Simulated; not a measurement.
The americium ion Am²⁴⁺; electrons: [Xe] 4f14 5d1 6s2 (5d3/2: 1). Level of theory: Dirac Kohn-Sham, PBE, spin-unpolarised, spherical densities, finite nucleus. Computed with the in-house radial solver.

```
Z 95
configuration [Xe] 4f14 5d1 6s2
relativity Dirac
functional pbe,pbe
spin unpolarised
j_filling energy
nucleus finite rms 5.9048 fm
c 137.035999084
```

Wanted: the large and small radial components of the 5p3/2 spinor.

The spinor has κ = −2: the large component has l = 1 and 3 radial nodes (r = 0.0600, 0.169 and 0.393 bohr), the small one has l = 2. The small component carries 0.13 % of the norm; ⟨r⟩ = 0.672 bohr and the eigenvalue is −754.5 eV.

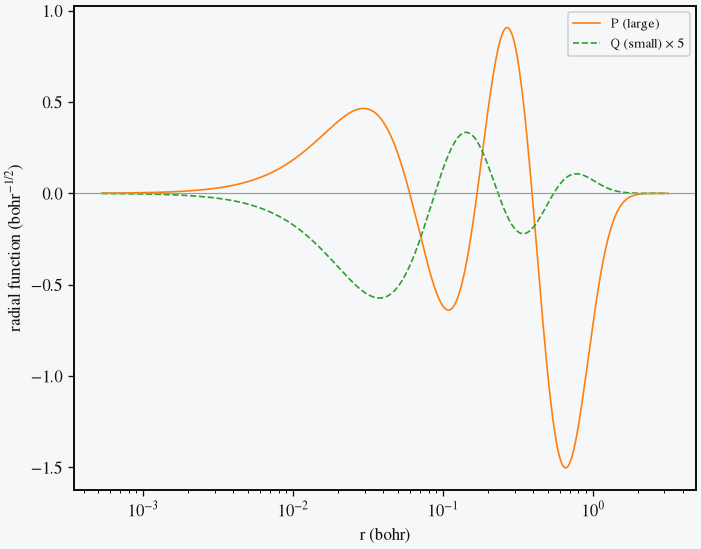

Time and hardware: the run behind this needed 0.14 s of wall time on one thread (processor not recorded).
